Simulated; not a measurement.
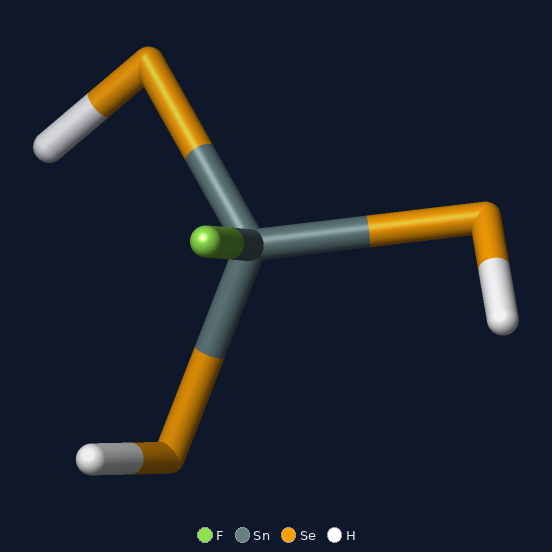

The structure as it stands in the input.

The calculation was set up as follows.

```yaml
crystal:
  periodic: [false, false, false]
  atoms:
    - {symbol: F, position_ang: [-1.349298, 0.007798, 1.409740]}
    - {symbol: Sn, position_ang: [0.065122, -0.255236, 0.133386]}
    - {symbol: Se, position_ang: [2.266181, -0.192408, 1.336745]}
    - {symbol: Se, position_ang: [-0.313554, 1.667010, -1.443095]}
    - {symbol: Se, position_ang: [-0.238281, -2.543933, -0.842317]}
    - {symbol: H, position_ang: [2.458854, 1.199041, 0.904811]}
    - {symbol: H, position_ang: [-1.152411, 2.297138, -0.412465]}
    - {symbol: H, position_ang: [-1.644413, -2.236410, -1.142603]}
basis:
  gaussian: {orbitals: def2-SVP}
hamiltonian: {xc: {name: PBE}, dispersion: d3bj}
md: {timestep: 0.5 fs, n_steps: 30, ensemble: nvt_langevin, temperature: 1000, initial_velocities: maxwell_boltzmann, friction: 0.01, seed: 175}
```

It was started with:

```sh
dft run in.yaml --threads 4 --pin off --events-out ev --progress --plain --max-ram 11315MiB
```

Output (its end):

```
mean field -204590.77368706 eV, -7518.5722563923 hartree, gradient 7.2e-5 eV, S^2 0.000000; 1 other end points of the search recorded, 0 dependent functions left out
the calculation of the forces begins
reference -204590.77372477 eV, -7518.5722577781 hartree; 68, 68 occupied and 83, 83 virtual orbitals, 1651 factors
md step    30: t =    15.00 fs  T =   510.6 K  F+E_penalty+E_count = -204591.05160376 eV  E_kin = 0.528003 eV  (29 SCF iters)
Total energy: -204591.05164147 eV, -7518.5824710283 hartree
Atom 0 at    -1.301021    -0.073949     1.580167 Å, force     0.515762    -0.221041    -0.924384 eV/Å
Atom 1 at     0.052331    -0.253242     0.081749 Å, force    -0.133786     0.159290     2.223405 eV/Å
Atom 2 at     2.264847    -0.156377     1.370940 Å, force    -0.169743    -0.313433     0.091430 eV/Å
Atom 3 at    -0.336603     1.670517    -1.418230 Å, force     0.157761     0.630315    -1.463330 eV/Å
Atom 4 at    -0.207244    -2.546247    -0.863760 Å, force     0.623250    -0.443965    -0.533238 eV/Å
Atom 5 at     2.550759     0.919037     0.426899 Å, force     0.344225     0.546277    -0.258576 eV/Å
Atom 6 at    -1.159765     2.615481    -0.650395 Å, force    -0.132838    -0.104308     0.589642 eV/Å
Atom 7 at    -1.487756    -2.232280    -0.277189 Å, force    -1.204632    -0.253134     0.275051 eV/Å
Dipole moment:     0.078351     0.121909    -0.382545 e Å
```

Self-consistency was reached.

Run time: a run of the calculation behind this (8 atoms in its input) took 51 s of wall time on 4 threads of Intel Xeon Platinum 8375C. The host was shared, so the time is rough. The program was a development build.
